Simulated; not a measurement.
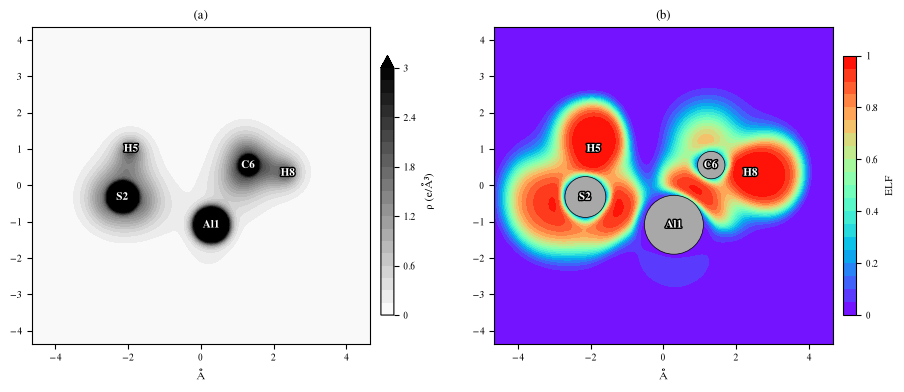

Figure 1: CH$_{5}$AlF$_{2}$S. (a) electron density; (b) electron localisation function on the plane of atoms Al1, S2 and H5. Grey discs cover the atomic cores in the ELF map.

The product side of a reaction path; geometry: PBE0-D4/def2-TZVP.

All numbers below come from RKS PBE0-D4/def2-TZVPP.

| atom | x (Å) | y (Å) | z (Å) |
| --- | --- | --- | --- |
| Al | -0.2554 | -0.8339 | -0.4415 |
| S | 2.1526 | 0.0063 | -0.3443 |
| F | -0.3596 | -0.5679 | -2.0820 |
| F | 0.0591 | -2.4014 | 0.0006 |
| H | 1.9482 | 1.0574 | 0.4680 |
| C | -1.2267 | 0.3239 | 0.7758 |
| H | 1.9950 | 0.7451 | -1.4566 |
| H | -2.2844 | 0.0448 | 0.8134 |
| H | -0.8441 | 0.2528 | 1.7982 |
| H | -1.1845 | 1.3728 | 0.4684 |

Question: Interpret the plot.

Answer: Atoms in the plane: Al, S, H and C.
C–Al (1.94 Å): ρ at the midpoint is about 0.74 e/Å³; the ELF peaks at about 0.95 between the atoms (a polar covalent bond).
Al–S (2.55 Å): ρ is about 0.35 e/Å³ halfway, with its minimum of 0.21 e/Å³ about 0.9 Å from Al; the ELF peaks at about 0.95 in the valence shell of S, 1.0 Å from its nucleus, and is about 0.90 at the midpoint.
C–H (1.09 Å): the density is about 1.9 e/Å³ at the midpoint; the ELF climbs to about 1 towards the hydrogen, as it does in any bond to H; an ordinary covalent bond to hydrogen.
S–H (1.34 Å): the density is about 1.5 e/Å³ at the midpoint; the ELF climbs to about 1 towards the hydrogen.
The ELF also peaks beside S2, away from the bonds: lone-pair regions.

The PBE0-D4/def2-TZVPP run behind this (10 atoms in its input) took 3 s of wall time on 4 threads of Arm Neoverse V1. The command was `dft run in.yaml --threads 4 --pin off --events-out ev --progress --plain --max-ram 9574MiB`. The host was shared, so the time is rough. The program was a development build.
